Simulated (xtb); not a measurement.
**CH5GaO2 (SMILES O[CH2][GaH][OH]): GFN2-xTB**

Aim: a geometry optimisation of CH5GaO2. 

The results are computed with xtb 6.7.1.

4 further runs of the same task are left out: 4 set aside as unsound or not needed.

## Step 1: The structure to begin with

The species is CH5GaO2 (9 atoms), meant as a singlet with charge 0. SMILES: `O[CH2][GaH][OH]`. The shape comes from a force field and isn't a relaxed structure. This is one conformer, not always the lowest. The run starts from this shape.

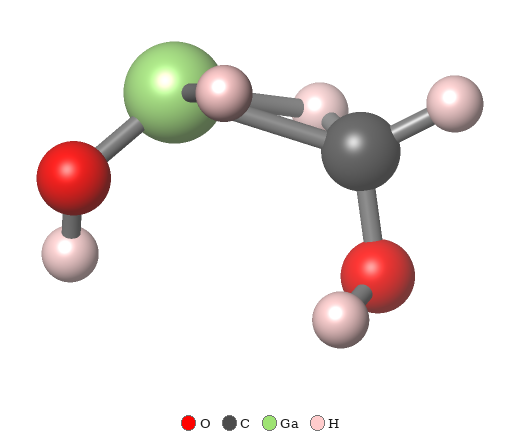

The structure, seen from a chosen angle (oxygen red, carbon dark grey, gallium green, hydrogen pink).

## Step 2: A structure relaxation at GFN2-xTB

geom.xyz reads:

```xyz
9
CH5GaO2
O     -0.377300     0.642000    -1.443200
C      0.678900     0.142800    -0.806100
Ga     0.434000    -0.174300     1.220000
O     -0.879000    -0.297100     1.829800
H     -1.147100     0.019300    -1.324800
H      1.148300     0.935700    -0.162700
H      1.447700    -0.199200    -1.553700
H      0.208500    -1.657300     0.593300
H     -1.425600     0.541900     1.630300
```

Started as:

```sh
$ xtb geom.xyz --json -o | tee out.txt
```

Log:

```text
* xtb version 6.7.1
[...]
          :  # basis functions                  27          :
[...]
          :  # electrons                        24          :
[...]
          :  Hamiltonian                  GFN2-xTB          :
[...]
          :  net charge                          0          :
          :  unpaired electrons                  0          :
[...]
   *** convergence criteria satisfied after 19 iterations ***
[...]
   *** GEOMETRY OPTIMIZATION CONVERGED AFTER 36 ITERATIONS ***
[...]
   *** convergence criteria satisfied after 3 iterations ***
[...]
         ::                     SUMMARY                     ::
         :::::::::::::::::::::::::::::::::::::::::::::::::::::
         :: total energy             -14.020569466412 Eh    ::
         :: gradient norm              0.000803509458 Eh/a0 ::
         :: HOMO-LUMO gap              3.968118696345 eV    ::
         ::.................................................::
         :: SCC energy               -14.107571688888 Eh    ::
         :: -> isotropic ES            0.061127322332 Eh    ::
         :: -> anisotropic ES          0.002487408081 Eh    ::
         :: -> anisotropic XC         -0.000418749952 Eh    ::
         :: -> dispersion             -0.003710103880 Eh    ::
         :: repulsion energy           0.087002222476 Eh    ::
         :: add. restraining           0.000000000000 Eh    ::
         :: total charge              -0.000000000000 e     ::
         :::::::::::::::::::::::::::::::::::::::::::::::::::::
[...]
        12        2.0000           -0.3829621             -10.4209 (HOMO)
        13                         -0.2371364              -6.4528 (LUMO)
[...]
     #   Z          covCN         q      C6AA      α(0)
     1   8 O        1.664    -0.392    20.694     6.141
     2   6 C        3.535     0.019    21.406     6.791
     3  31 Ga       2.506     0.138   215.223    32.899
     4   8 O        1.565    -0.470    22.317     6.374
     5   1 H        0.805     0.306     0.703     1.317
     6   1 H        0.924     0.068     2.103     2.268
     7   1 H        0.924     0.045     2.384     2.415
     8   1 H        0.901    -0.029     3.626     2.979
     9   1 H        0.806     0.315     0.677     1.292
[...]
     #   Z sym  total        # sym  WBO       # sym  WBO       # sym  WBO
 ---------------------------------------------------------------------------
     1   8 O    2.078 --     2 C    0.995     5 H    0.888     3 Ga   0.161
     2   6 C    3.921 --     1 O    0.995     6 H    0.944     7 H    0.941
                             3 Ga   0.794     8 H    0.183
     3  31 Ga   3.128 --     4 O    1.306     2 C    0.794     8 H    0.747
                             1 O    0.161
     4   8 O    2.267 --     3 Ga   1.306     9 H    0.853
     5   1 H    0.906 --     1 O    0.888
     6   1 H    0.995 --     2 C    0.944
     7   1 H    0.998 --     2 C    0.941
     8   1 H    0.999 --     3 Ga   0.747     2 C    0.183
     9   1 H    0.901 --     4 O    0.853
 ---------------------------------------------------------------------------
[...]
molecular dipole:
                 x           y           z       tot (Debye)
 q only:       -0.233      -0.159      -0.514
   full:       -0.224      -0.253      -0.696       1.967
molecular quadrupole (traceless):
[...]
          | TOTAL ENERGY              -14.020569466412 Eh   |
          | GRADIENT NORM               0.000803509458 Eh/α |
          | HOMO-LUMO GAP               3.968118696345 eV   |
           -------------------------------------------------
[...]
```

Standard error:

```text
normal termination of xtb
```

Wall time 0.12 s (1 thread of Intel Xeon 6975P-C (Granite Rapids), shared host).

The path in brief:

| step | energy from the first frame kept (eV) |
| --- | --- |
| 0 | 0.0000 |
| 2 | -4.1093 |
| 4 | -4.8252 |
| 6 | -4.9428 |
| 8 | -5.0165 |
| 10 | -5.0481 |
| 12 | -5.0842 |
| 14 | -5.1109 |
| 16 | -5.1228 |
| 18 | -5.1268 |
| 20 | -5.1296 |
| 22 | -5.1351 |
| 24 | -5.1387 |
| 26 | -5.1432 |
| 28 | -5.1460 |
| 30 | -5.1473 |
| 32 | -5.1479 |
| 34 | -5.1482 |
| 35 | -5.1484 |

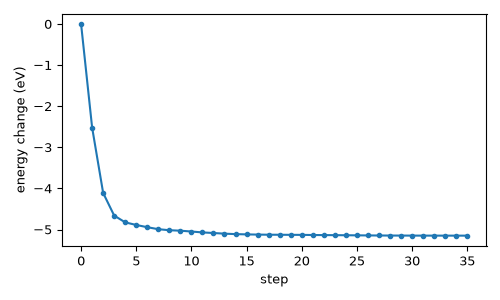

Energy along the run.

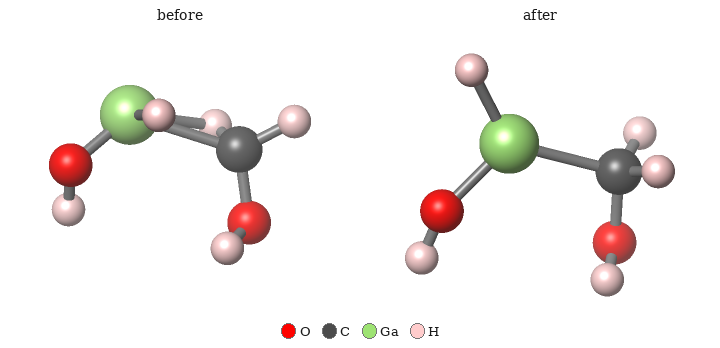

Before and after, at one scale.

After the run. Bond lengths: O1–C2 1.416 Å, C2–Ga3 2.092 Å, Ga3–O4 1.708 Å, O1–H5 0.964 Å, C2–H6 1.092 Å, C2–H7 1.096 Å, Ga3–H8 1.568 Å, O4–H9 0.952 Å. Some angles: O1–C2–Ga3 105.7°, C2–Ga3–O4 118.9°, O1–C2–H6 106.6°, O1–C2–H7 111.6°, Ga3–C2–H6 110.2°, Ga3–C2–H7 114.6°, C2–O1–H5 108.6°, C2–Ga3–H8 133.3°, O4–Ga3–H8 107.8°, Ga3–O4–H9 154.8°.

## Step 3: Outcome

At GFN2-xTB:

```
                      quantity         value
       total energy at the end  -14.02057 Eh
                 dipole moment        1.97 D
                   HOMO energy     -10.42 eV
                   LUMO energy      -6.45 eV
                 HOMO–LUMO gap       3.97 eV
             dispersion energy  -9.74 kJ/mol
mean polarisability (D4 model)    62.5 bohr³
```

At the final geometry: Bond lengths: O1–C2 1.416 Å, C2–Ga3 2.092 Å, Ga3–O4 1.708 Å, O1–H5 0.964 Å, C2–H6 1.092 Å, C2–H7 1.096 Å, Ga3–H8 1.568 Å, O4–H9 0.952 Å. Some angles: O1–C2–Ga3 105.7°, C2–Ga3–O4 118.9°, O1–C2–H6 106.6°, O1–C2–H7 111.6°, Ga3–C2–H6 110.2°, Ga3–C2–H7 114.6°, C2–O1–H5 108.6°, C2–Ga3–H8 133.3°, O4–Ga3–H8 107.8°, Ga3–O4–H9 154.8°. The optimisation took 36 steps and changed the energy by -5.148 eV. Mulliken charges run from -0.47 on O4 to +0.32 on H9.
